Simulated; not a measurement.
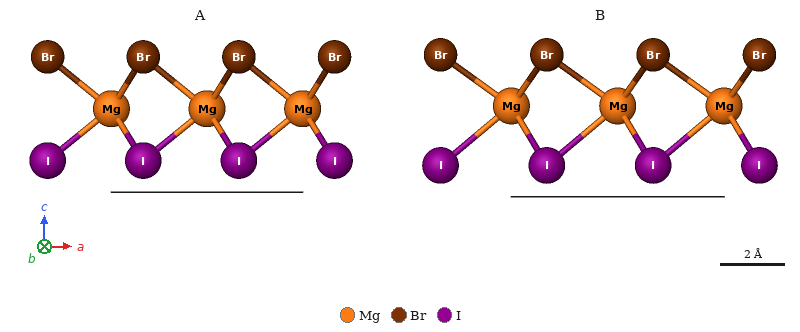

Two geometries of a slab of composition MgIBr (coarse preliminary run), drawn at one scale. One is the start of a relaxation, the other its converged end. Style: ball-and-stick. Shown: the 2 × 2 repeat of the cell, outlined in the plane, without the vacuum, along the b axis.

The calculation used DFT PBE+D3(BJ), scalar-relativistic, plane waves, PAW. (plane-wave cutoff 420 eV; k-point mesh 6 × 6 × 1; occupations gaussian; smearing width 0.1 eV; no spin polarisation; cell and atoms relaxed; force threshold 0.05 eV/Å; at most 80 steps)

### Which one is relaxed?

Structure B is the relaxed one. The largest move relative to the cell and the layer's centre is that of the I atom, 0.15 Å along the normal (−c). Largest moves by element: I 0.15 Å, Mg 0.09 Å, Br 0.07 Å. In the plane the drawn cell goes a 7.008 → 7.792 Å (+11.2 %), b 7.008 → 7.792 Å (+11.2 %). Some distances before and after: I–I 3.504 → 3.896 Å, I–Mg 2.607 → 2.937 Å, Br–Mg 2.607 → 2.773 Å. Among the angles between lasting bonds that change: Mg–Br–Mg 84.4° → 89.2°, Br–Mg–Br 84.4° → 89.2°, Br–Mg–I 78.2° → 75.8°. After 6 accepted moves (8 points after the start) the energy has fallen by 1.058 eV per cell of the calculation. Largest force component: 2.9 eV/Å at the start, 0.00071 eV/Å at the end. At 2 points the geometry stayed and the basis and grid were re-selected for the new cell (energy shift of 3.9 meV per cell of the calculation at most each time). The run took about 40 core-seconds on a shared host.
